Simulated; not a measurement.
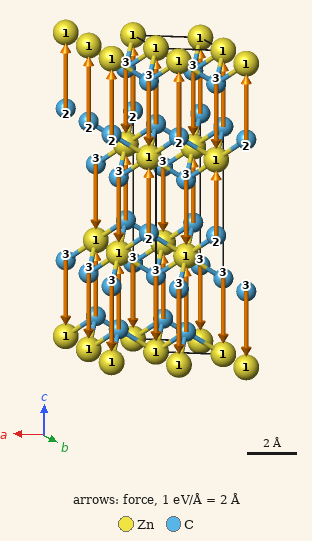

Starting geometry of solid ZnC₂ (built on the cadmium chloride_166 type) (coarse preliminary run) with the computed forces as orange arrows. A ball-and-stick model of the conventional cell (3 times the calculation's cell), repeated 2 × 2 × 1 with one cell outlined, seen from a free direction. Lengths and directions refer to the drawn axes.

Case: cadmium chloride type (R-3m, No. 166).

The calculation used an electronic-structure code, DFT PBE, scalar-relativistic, plane waves, PAW.

The input:
```yaml
crystal:
  lattice:
    - [1.4241499014, 0.8222333289, 4.301297018]
    - [-1.4241499014, 0.8222333289, 4.301297018]
    - [0.0, -1.6444666578, 4.301297018]
  atoms:
    - { symbol: Zn, position: [0.0, 0.0, 0.0] }
    - { symbol: C, position: [0.75, 0.75, 0.75] }
    - { symbol: C, position: [0.25, 0.25, 0.25] }
basis:
  ecutwfc: 420
kpoints:
  mp_grid: { grid: [6, 6, 6] }
hamiltonian:
  xc: pbe
scf:
  occupations: { method: gaussian, width: 0.1 }
  lower_state_search: "off"
output:
  forces: true
  stress: true
  eigenvalues: true
relax:
  adjacent_minimum: "off"
  f_tol: 0.04
  max_steps: 70
  cell: { stress_tol: 0.4 }
```

Run as
```bash
dft run input.yaml --threads 1 --pin off --max-ram 2560MiB --backend cpu --events-out ev --progress --plain --runs-dir out
```

What follows when this structure is relaxed?

It isn't relaxed: the largest force vector, on C atoms, is 1.39 eV/Å. The atoms end up moving mostly along the starting forces (cosine between the two patterns 1.00). The largest moves relative to the cell, 1.73 Å, are those of C2 and C3. C2 goes along +c. Zn stays in place. Cell: a = b 2.848 → 2.496 Å (−12.4 %), c 12.904 → 20.773 Å (+61.0 %). Volume +23.6 %. Among the contacts that change: Zn1–C2 1.965 → 3.750 Å, C2–C3 2.707 → 1.441 Å, Zn1–Zn1 2.848 → 2.496 Å. New near contacts form: C2–C3 (2.71 → 1.44 Å). Near contacts open: Zn1–C2 (1.96 → 3.75 Å), Zn1–C3 (1.96 → 3.75 Å). The space group stays R-3m (No. 166). The energy falls by 9.261 eV per cell of the calculation in 34 accepted moves (38 points after the start). The largest force component goes from 1.4 to 0.00015 eV/Å. Pressure: 26.96 GPa at the start and 0.04 GPa at the end. At 4 points the geometry stayed and the basis and grid were re-selected for the new cell (energy shift of 0.144 eV per cell of the calculation at most each time). The run took 62 s on 1 thread of Arm Neoverse V1, with other jobs on the host, peak memory 0.3 GiB.
